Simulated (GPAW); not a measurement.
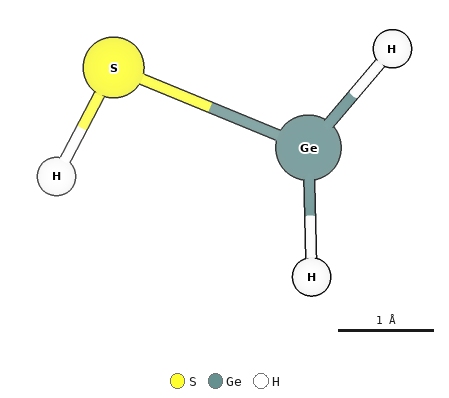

**Figure 1.** The starting structure (ball-and-stick view, seen at a tilt). Sticks mark near contacts. Bond lengths as drawn: Ge–H 1.55 Å, Ge–S 2.22 Å and H–S 1.34 Å.

Molecular dynamics of GeH₃S

System: GeH₃S, multiplicity 2.
Method: PBE/dzp, UKS, scalar-relativistic datasets (GPAW 26.7.0).

The geometry comes from this level: PBE0-D4/def2-TZVP.

The program's output:
```
DeprecationWarning: Use thermalize_momenta
Time[ps]      Etot[eV]     Epot[eV]     Ekin[eV]    T[K]
0.0000         -16.2116     -16.4080       0.1964   303.9
0.0005         -16.2118     -16.4201       0.2083   322.3
0.0010         -16.2119     -16.4287       0.2167   335.4
0.0015         -16.2119     -16.4315       0.2196   339.7
0.0020         -16.2119     -16.4275       0.2156   333.7
0.0025         -16.2117     -16.4176       0.2060   318.7
0.0030         -16.2117     -16.4048       0.1931   298.8
0.0035         -16.2116     -16.3903       0.1787   276.5
0.0040         -16.2115     -16.3751       0.1635   253.0
0.0045         -16.2115     -16.3601       0.1486   229.9
0.0050         -16.2115     -16.3466       0.1350   208.9
0.0055         -16.2115     -16.3347       0.1232   190.7
0.0060         -16.2114     -16.3250       0.1136   175.8
0.0065         -16.2115     -16.3180       0.1066   164.9
0.0070         -16.2115     -16.3134       0.1019   157.7
0.0075         -16.2116     -16.3104       0.0988   152.9
0.0080         -16.2117     -16.3079       0.0962   148.9
0.0085         -16.2117     -16.3047       0.0929   143.8
0.0090         -16.2117     -16.2999       0.0882   136.5
0.0095         -16.2117     -16.2938       0.0821   127.1
0.0100         -16.2116     -16.2871       0.0755   116.9
0.0105         -16.2115     -16.2812       0.0698   107.9
0.0110         -16.2114     -16.2777       0.0663   102.5
0.0115         -16.2115     -16.2773       0.0659   101.9
0.0120         -16.2115     -16.2802       0.0687   106.4
0.0125         -16.2116     -16.2859       0.0743   114.9
0.0130         -16.2117     -16.2932       0.0815   126.1
0.0135         -16.2117     -16.3010       0.0893   138.2
0.0140         -16.2117     -16.3086       0.0969   149.9
0.0145         -16.2117     -16.3155       0.1038   160.6
0.0150         -16.2117     -16.3217       0.1100   170.1
```

Trajectory as extended XYZ (Å, eV, eV/Å), 31 frames, from step=0 to step=30:
```
5
Properties=species:S:1:pos:R:3:forces:R:3 step=0 time_fs=0.0 energy=-16.40796 temperature=303.9
S     7.5027    5.9757    6.6383    0.8854   0.1737  -0.0457
Ge    5.9746    7.4582    6.0089   -0.3946   0.2343   0.4560
H     6.6103    5.0000    6.8734   -0.4476  -0.4585   0.1696
H     5.0000    6.7985    5.0000   -0.3087  -0.1808  -0.4112
H     6.7827    8.5883    5.3319    0.2104   0.2468  -0.3448
5
Properties=species:S:1:pos:R:3:forces:R:3 step=1 time_fs=0.5 energy=-16.42007 temperature=322.3
S     7.5033    5.9753    6.6386    0.7610   0.0297  -0.0182
Ge    5.9742    7.4583    6.0091   -0.3167   0.3529   0.3572
H     6.6153    4.9864    6.8785   -0.3259  -0.3372   0.1335
H     5.0016    6.8143    4.9879   -0.3315  -0.1657  -0.3995
H     6.7844    8.5901    5.3145    0.1473   0.1369  -0.2010
5
Properties=species:S:1:pos:R:3:forces:R:3 step=2 time_fs=1.0 energy=-16.42869 temperature=335.4
S     7.5040    5.9750    6.6388    0.6217  -0.1347   0.0147
Ge    5.9738    7.4584    6.0094   -0.2527   0.4635   0.2400
H     6.6195    4.9721    6.8839   -0.1815  -0.2014   0.0846
H     5.0023    6.8296    4.9748   -0.3386  -0.1733  -0.3371
H     6.7864    8.5923    5.2967    0.0904   0.0393  -0.0294
5
Properties=species:S:1:pos:R:3:forces:R:3 step=3 time_fs=1.5 energy=-16.43149 temperature=339.7
S     7.5047    5.9746    6.6391    0.4794  -0.3088   0.0503
Ge    5.9734    7.4585    6.0096   -0.2046   0.5615   0.1077
H     6.6233    4.9572    6.8895   -0.0351  -0.0434   0.0324
H     5.0023    6.8446    4.9609   -0.3178  -0.2272  -0.2246
H     6.7886    8.5945    5.2788    0.0357  -0.0546   0.0966
5
Properties=species:S:1:pos:R:3:forces:R:3 step=4 time_fs=2.0 energy=-16.42753 temperature=333.7
S     7.5054    5.9743    6.6393    0.3432  -0.4805   0.0857
Ge    5.9730    7.4587    6.0098   -0.1731   0.6446  -0.0347
H     6.6270    4.9423    6.8952    0.0770   0.1883  -0.0448
H     5.0015    6.8590    4.9464   -0.2934  -0.2929  -0.1194
H     6.7909    8.5966    5.2611   -0.0170  -0.1597   0.1665
5
Properties=species:S:1:pos:R:3:forces:R:3 step=5 time_fs=2.5 energy=-16.41765 temperature=318.7
S     7.5062    5.9738    6.6396    0.2219  -0.6384   0.1180
Ge    5.9726    7.4588    6.0101   -0.1571   0.7118  -0.1828
H     6.6309    4.9278    6.9008    0.1754   0.4070  -0.1137
H     5.0000    6.8727    4.9317   -0.2484  -0.3172  -0.0581
H     6.7932    8.5984    5.2439   -0.0621  -0.2466   0.2030
5
Properties=species:S:1:pos:R:3:forces:R:3 step=6 time_fs=3.0 energy=-16.40476 temperature=298.8
S     7.5069    5.9734    6.6399    0.1215  -0.7739   0.1449
Ge    5.9722    7.4590    6.0103   -0.1548   0.7632  -0.3333
H     6.6353    4.9142    6.9061    0.2714   0.5762  -0.1619
H     4.9979    6.8856    4.9168   -0.1828  -0.2915  -0.0350
H     6.7953    8.5995    5.2271   -0.1044  -0.3216   0.2579
5
Properties=species:S:1:pos:R:3:forces:R:3 step=7 time_fs=3.5 energy=-16.39032 temperature=276.5
S     7.5077    5.9728    6.6401    0.0449  -0.8814   0.1655
Ge    5.9718    7.4593    6.0106   -0.1642   0.7993  -0.4827
H     6.6402    4.9021    6.9111    0.3379   0.7202  -0.2112
H     4.9954    6.8978    4.9019   -0.1320  -0.2485   0.0021
H     6.7972    8.5999    5.2109   -0.1352  -0.3905   0.3454
5
Properties=species:S:1:pos:R:3:forces:R:3 step=8 time_fs=4.0 energy=-16.37505 temperature=253.0
S     7.5085    5.9723    6.6404   -0.0062  -0.9570   0.1786
Ge    5.9714    7.4595    6.0108   -0.1830   0.8210  -0.6275
H     6.6460    4.8917    6.9155    0.3649   0.8270  -0.2561
H     4.9925    6.9095    4.8870   -0.0691  -0.2011   0.0528
H     6.7987    8.5993    5.1956   -0.1517  -0.4421   0.4713
5
Properties=species:S:1:pos:R:3:forces:R:3 step=9 time_fs=4.5 energy=-16.36011 temperature=229.9
S     7.5093    5.9716    6.6407   -0.0319  -0.9981   0.1834
Ge    5.9709    7.4598    6.0110   -0.2091   0.8289  -0.7641
H     6.6526    4.8832    6.9193    0.3620   0.8718  -0.2867
H     4.9895    6.9206    4.8721   -0.0317  -0.1421   0.1321
H     6.7999    8.5977    5.1814   -0.1701  -0.4876   0.5821
5
Properties=species:S:1:pos:R:3:forces:R:3 step=10 time_fs=5.0 energy=-16.34659 temperature=208.9
S     7.5101    5.9709    6.6411   -0.0332  -1.0043   0.1796
Ge    5.9705    7.4601    6.0111   -0.2405   0.8236  -0.8892
H     6.6602    4.8769    6.9224    0.3414   0.8657  -0.2996
H     4.9864    6.9315    4.8577    0.0176  -0.0992   0.2648
H     6.8007    8.5949    5.1685   -0.1713  -0.5150   0.6463
5
Properties=species:S:1:pos:R:3:forces:R:3 step=11 time_fs=5.5 energy=-16.33470 temperature=190.7
S     7.5109    5.9700    6.6414   -0.0118  -0.9756   0.1669
Ge    5.9700    7.4604    6.0113   -0.2747   0.8064  -0.9988
H     6.6685    4.8726    6.9248    0.3086   0.8283  -0.3025
H     4.9833    6.9421    4.8438    0.0873  -0.1045   0.4090
H     6.8010    8.5909    5.1573   -0.1705  -0.5378   0.6730
5
Properties=species:S:1:pos:R:3:forces:R:3 step=12 time_fs=6.0 energy=-16.32501 temperature=175.8
S     7.5117    5.9692    6.6418    0.0311  -0.9115   0.1452
Ge    5.9696    7.4607    6.0114   -0.3092   0.7784  -1.0898
H     6.6776    4.8703    6.9265    0.2645   0.7716  -0.2991
H     4.9805    6.9524    4.8309    0.1365  -0.1202   0.5148
H     6.8010    8.5856    5.1476   -0.1646  -0.5426   0.6745
5
Properties=species:S:1:pos:R:3:forces:R:3 step=13 time_fs=6.5 energy=-16.31805 temperature=164.9
S     7.5125    5.9682    6.6421    0.0942  -0.8128   0.1145
Ge    5.9691    7.4611    6.0114   -0.3429   0.7405  -1.1602
H     6.6873    4.8698    6.9275    0.2032   0.6923  -0.2798
H     4.9780    6.9624    4.8192    0.1657  -0.1485   0.5918
H     6.8006    8.5790    5.1395   -0.1493  -0.5328   0.6593
5
Properties=species:S:1:pos:R:3:forces:R:3 step=14 time_fs=7.0 energy=-16.31339 temperature=157.7
S     7.5133    5.9672    6.6425    0.1760  -0.6806   0.0750
Ge    5.9686    7.4615    6.0115   -0.3749   0.6927  -1.2094
H     6.6974    4.8710    6.9278    0.1280   0.5859  -0.2438
H     4.9759    6.9721    4.8090    0.1904  -0.1924   0.6353
H     6.7998    8.5711    5.1331   -0.1253  -0.5010   0.6390
5
Properties=species:S:1:pos:R:3:forces:R:3 step=15 time_fs=7.5 energy=-16.31040 temperature=152.9
S     7.5141    5.9661    6.6429    0.2745  -0.5173   0.0275
Ge    5.9681    7.4619    6.0115   -0.4051   0.6355  -1.2369
H     6.7079    4.8736    6.9275    0.0264   0.4451  -0.2074
H     4.9742    6.9814    4.8003    0.2132  -0.2251   0.6461
H     6.7987    8.5620    5.1281   -0.0959  -0.4394   0.6138
5
Properties=species:S:1:pos:R:3:forces:R:3 step=16 time_fs=8.0 energy=-16.30786 temperature=148.9
S     7.5149    5.9650    6.6432    0.3864  -0.3271  -0.0262
Ge    5.9676    7.4624    6.0114   -0.4336   0.5690  -1.2430
H     6.7185    4.8773    6.9267   -0.0943   0.2858  -0.1569
H     4.9731    6.9901    4.7931    0.2255  -0.2393   0.6449
H     6.7974    8.5519    5.1247   -0.0571  -0.3376   0.5811
5
Properties=species:S:1:pos:R:3:forces:R:3 step=17 time_fs=8.5 energy=-16.30465 temperature=143.8
S     7.5158    5.9639    6.6436    0.5065  -0.1162  -0.0844
Ge    5.9671    7.4629    6.0113   -0.4603   0.4944  -1.2284
H     6.7288    4.8816    6.9255   -0.2341   0.1139  -0.1017
H     4.9724    6.9982    4.7875    0.2301  -0.2428   0.6493
H     6.7959    8.5410    5.1226   -0.0103  -0.2255   0.5429
5
Properties=species:S:1:pos:R:3:forces:R:3 step=18 time_fs=9.0 energy=-16.29990 temperature=136.5
S     7.5167    5.9627    6.6440    0.6273   0.1054  -0.1450
Ge    5.9666    7.4633    6.0112   -0.4845   0.4130  -1.1937
H     6.7386    4.8862    6.9241   -0.3939  -0.0634  -0.0531
H     4.9724    7.0057    4.7834    0.2249  -0.2478   0.6553
H     6.7944    8.5295    5.1218    0.0436  -0.1167   0.5008
5
Properties=species:S:1:pos:R:3:forces:R:3 step=19 time_fs=9.5 energy=-16.29380 temperature=127.1
S     7.5176    5.9616    6.6443    0.7398   0.3248  -0.2039
Ge    5.9660    7.4638    6.0110   -0.5055   0.3266  -1.1399
H     6.7474    4.8907    6.9226   -0.5614  -0.2480   0.0000
H     4.9729    7.0127    4.7809    0.2098  -0.2491   0.6569
H     6.7931    8.5178    5.1222    0.1085  -0.0413   0.4538
5
Properties=species:S:1:pos:R:3:forces:R:3 step=20 time_fs=10.0 energy=-16.28711 temperature=116.9
S     7.5186    5.9605    6.6447    0.8351   0.5251  -0.2568
Ge    5.9655    7.4643    6.0108   -0.5227   0.2364  -1.0676
H     6.7549    4.8946    6.9211   -0.7144  -0.4298   0.0512
H     4.9738    7.0190    4.7800    0.1857  -0.2502   0.6482
H     6.7919    8.5059    5.1237    0.1722   0.0303   0.3972
5
Properties=species:S:1:pos:R:3:forces:R:3 step=21 time_fs=10.5 energy=-16.28125 temperature=107.9
S     7.5197    5.9594    6.6450    0.9009   0.6880  -0.2979
Ge    5.9649    7.4649    6.0105   -0.5347   0.1456  -0.9784
H     6.7607    4.8974    6.9197   -0.8266  -0.5702   0.0911
H     4.9753    7.0248    4.7806    0.1527  -0.2548   0.6286
H     6.7912    8.4941    5.1261    0.2365   0.0846   0.3423
5
Properties=species:S:1:pos:R:3:forces:R:3 step=22 time_fs=11.0 energy=-16.27768 temperature=102.5
S     7.5208    5.9584    6.6453    0.9289   0.7985  -0.3238
Ge    5.9643    7.4654    6.0103   -0.5409   0.0549  -0.8738
H     6.7645    4.8989    6.9185   -0.8929  -0.6574   0.1175
H     4.9771    7.0299    4.7827    0.1108  -0.2632   0.5995
H     6.7911    8.4825    5.1294    0.3005   0.1392   0.2938
5
Properties=species:S:1:pos:R:3:forces:R:3 step=23 time_fs=11.5 energy=-16.27733 temperature=101.9
S     7.5220    5.9574    6.6456    0.9120   0.8470  -0.3319
Ge    5.9637    7.4659    6.0100   -0.5398  -0.0328  -0.7560
H     6.7661    4.8988    6.9176   -0.9131  -0.6853   0.1289
H     4.9791    7.0345    4.7863    0.0620  -0.2784   0.5626
H     6.7917    8.4713    5.1334    0.3663   0.2074   0.2444
5
Properties=species:S:1:pos:R:3:forces:R:3 step=24 time_fs=12.0 energy=-16.28021 temperature=106.4
S     7.5233    5.9566    6.6458    0.8493   0.8300  -0.3217
Ge    5.9630    7.4664    6.0096   -0.5298  -0.1150  -0.6275
H     6.7656    4.8971    6.9170   -0.8844  -0.6514   0.1235
H     4.9813    7.0383    4.7912    0.0096  -0.2964   0.5236
H     6.7931    8.4605    5.1379    0.4344   0.2956   0.1893
5
Properties=species:S:1:pos:R:3:forces:R:3 step=25 time_fs=12.5 energy=-16.28585 temperature=114.9
S     7.5246    5.9557    6.6461    0.7435   0.7508  -0.2946
Ge    5.9624    7.4669    6.0093   -0.5085  -0.1881  -0.4919
H     6.7630    4.8938    6.9167   -0.8080  -0.5595   0.1028
H     4.9835    7.0414    4.7973   -0.0473  -0.3148   0.4812
H     6.7956    8.4505    5.1430    0.5003   0.3929   0.1376
5
Properties=species:S:1:pos:R:3:forces:R:3 step=26 time_fs=13.0 energy=-16.29317 temperature=126.1
S     7.5260    5.9549    6.6463    0.6021   0.6193  -0.2542
Ge    5.9617    7.4674    6.0089   -0.4733  -0.2484  -0.3537
H     6.7584    4.8892    6.9166   -0.6858  -0.4172   0.0721
H     4.9856    7.0438    4.8046   -0.1074  -0.3310   0.4339
H     6.7993    8.4414    5.1483    0.5605   0.5036   0.0893
5
Properties=species:S:1:pos:R:3:forces:R:3 step=27 time_fs=13.5 energy=-16.30099 temperature=138.2
S     7.5275    5.9542    6.6465    0.4345   0.4515  -0.2051
Ge    5.9610    7.4679    6.0085   -0.4211  -0.2918  -0.2175
H     6.7522    4.8835    6.9167   -0.5293  -0.2507   0.0321
H     4.9875    7.0454    4.8130   -0.1732  -0.3478   0.3783
H     6.8044    8.4335    5.1538    0.6095   0.5961   0.0517
5
Properties=species:S:1:pos:R:3:forces:R:3 step=28 time_fs=14.0 energy=-16.30859 temperature=149.9
S     7.5289    5.9535    6.6466    0.2520   0.2645  -0.1522
Ge    5.9603    7.4684    6.0081   -0.3497  -0.3152  -0.0879
H     6.7447    4.8773    6.9169   -0.3542  -0.0851  -0.0102
H     4.9889    7.0462    4.8222   -0.2382  -0.3711   0.3083
H     6.8109    8.4270    5.1595    0.6517   0.6654   0.0210
5
Properties=species:S:1:pos:R:3:forces:R:3 step=29 time_fs=14.5 energy=-16.31551 temperature=160.6
S     7.5304    5.9529    6.6468    0.0645   0.0730  -0.0995
Ge    5.9596    7.4689    6.0077   -0.2576  -0.3165   0.0302
H     6.7364    4.8709    6.9171   -0.1770   0.0788  -0.0562
H     4.9898    7.0461    4.8322   -0.3017  -0.3928   0.2130
H     6.8189    8.4222    5.1652    0.6793   0.7012   0.0106
5
Properties=species:S:1:pos:R:3:forces:R:3 step=30 time_fs=15.0 energy=-16.32170 temperature=170.1
S     7.5319    5.9522    6.6469   -0.1187  -0.1105  -0.0507
Ge    5.9589    7.4694    6.0073   -0.1454  -0.2954   0.1327
H     6.7276    4.8646    6.9171   -0.0153   0.2372  -0.1035
H     4.9900    7.0450    4.8427   -0.3625  -0.4120   0.0907
H     6.8286    8.4189    5.1710    0.6834   0.7118   0.0075
```

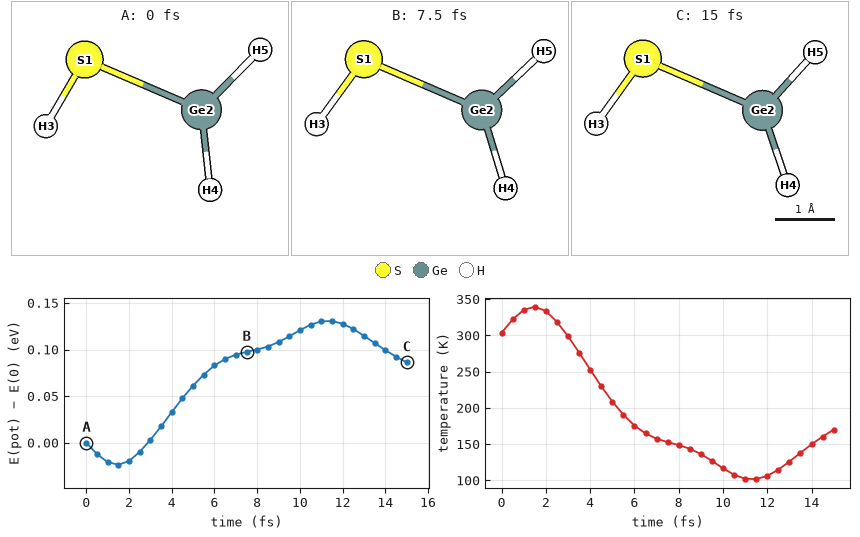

**Figure 2.** Frames of the molecular dynamics (ball-and-stick, seen on its broad side) above the curves, on which the letters mark them. The trajectory kept here has 31 frames over 15 fs. The temperature starts at 304 K, ranges from 102 to 340 K and averages 132 K over the second half. The potential energy ends 0.086 eV above its first value. After an unweighted best fit of the last frame on the first, the root-mean-square displacement is 0.17 Å.

This output came from the following input.

Input file (run.py):
```python
import numpy as np
from ase import units
from ase.io import read
from ase.md.velocitydistribution import MaxwellBoltzmannDistribution, Stationary, ZeroRotation
from ase.md.verlet import VelocityVerlet
from gpaw import GPAW

# Set up the molecule
molecule = read("run.sdf")
molecule.center(vacuum=5.0)
molecule.set_initial_magnetic_moments([1.0, 0.0, 0.0, 0.0, 0.0])

# DFT calculator
calculator = GPAW(mode="lcao",
                  basis="dzp",
                  h=0.22,
                  xc="PBE",
                  occupations={"name": "fermi-dirac", "width": 0.02, "fixmagmom": True},
                  maxiter=100,
                  symmetry="off",
                  txt="run.txt")
molecule.calc = calculator

rng = np.random.default_rng(823)
MaxwellBoltzmannDistribution(molecule, temperature_K=800, rng=rng)
Stationary(molecule)
ZeroRotation(molecule)
dyn = VelocityVerlet(molecule, timestep=0.5 * units.fs, trajectory="md.traj", logfile="-")
dyn.run(30)
```

File run.sdf:
```

     RDKit          3D

  5  4  0  0  0  0  0  0  0  0999 V2000
    1.1386   -0.8032    0.6595 S   0  0  0  0  0  0  0  0  0  0  0  0
   -0.3895    0.6793    0.0301 Ge  0  0  0  0  0  3  0  0  0  0  0  0
    0.2462   -1.7789    0.8946 H   0  0  0  0  0  0  0  0  0  0  0  0
   -1.3641    0.0196   -0.9788 H   0  0  0  0  0  0  0  0  0  0  0  0
    0.4186    1.8094   -0.6469 H   0  0  0  0  0  0  0  0  0  0  0  0
  2  1  1  0
  3  1  1  0
  4  2  1  0
  5  2  1  0
M  RAD  1   2   2
M  END
$$$$
```

Launch command:
```bash
python run.py > run.log
```

Summary:

```tsv
quantity	value
outcome	finished
mean temperature over the second half	132 K
trajectory	31 frames kept, 15 fs
basis functions (step not recorded)	41
hardware	1 thread of Intel Xeon @ 2.50GHz (Skylake/Cascade Lake), 189 GiB of memory available, shared host
wall time	10 min
peak memory	0.65 GiB
```

On so coarse a grid the energy depends on the position of the molecule, which gives spurious forces. So short a trajectory is not equilibrated.
